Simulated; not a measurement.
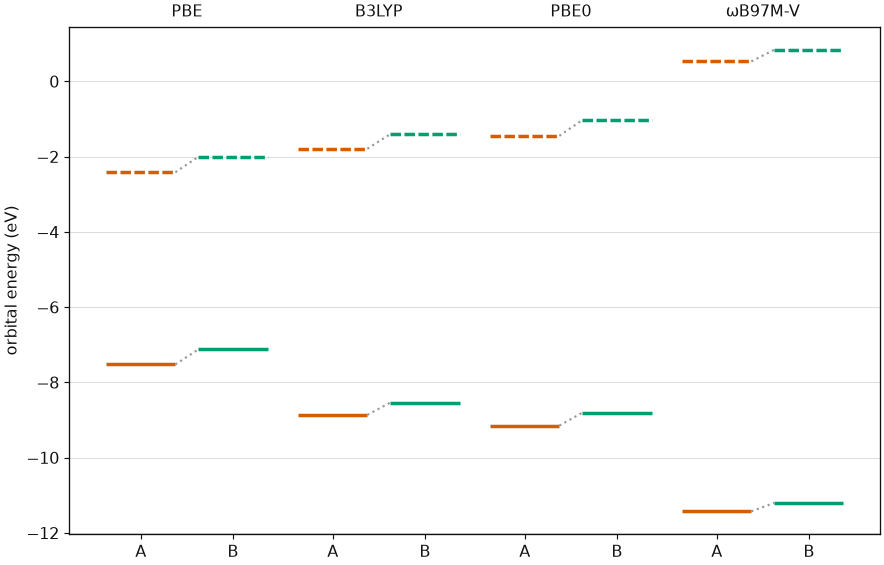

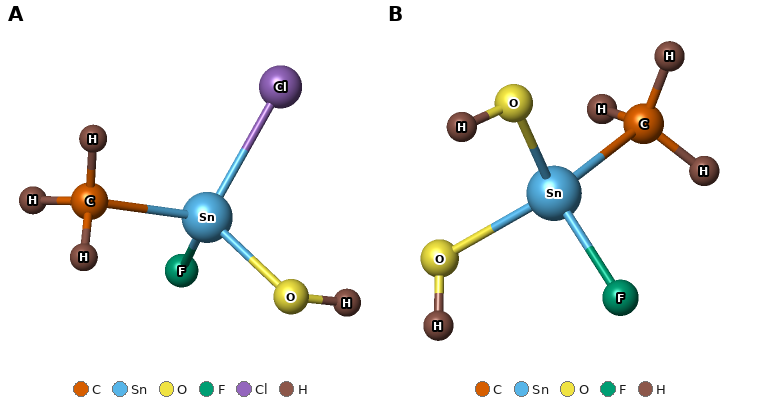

One change: A, CH₄ClFOSn (SMILES [CH3][Sn@@]([OH])([F])[Cl]), becomes B, CH₅FO₂Sn (SMILES [CH3][Sn]([OH])([OH])[F]). Cl on Sn is replaced by OH. HOMO (solid) and LUMO (dashed) computed in def2-TZVPP at PBE0-D4/def2-TZVP geometries, both minima by their frequencies, gas phase. Empty levels above zero depend strongly on the basis.

What does the change do to HOMO and LUMO?

PBE: the HOMO rises by 0.40 eV, the LUMO rises by 0.41 eV, and the separation goes from 5.11 to 5.12 eV. B3LYP: the HOMO rises by 0.33 eV, the LUMO rises by 0.39 eV, and the separation goes from 7.07 to 7.14 eV. PBE0: the HOMO rises by 0.34 eV, the LUMO rises by 0.42 eV, and the separation goes from 7.70 to 7.78 eV. ωB97M-V: the HOMO rises by 0.23 eV, the LUMO rises by 0.31 eV, and the separation goes from 11.96 to 12.05 eV.

Do the functionals agree on the effect?

They agree on the direction for both levels; the HOMO shift lies between 0.23 and 0.40 eV and the LUMO shift between 0.31 and 0.42 eV, while the separations themselves differ by up to 6.9 eV between functionals.

Known limits of this run: core potentials past krypton; spin-orbit coupling is left out, and with Sn it can shift these values.
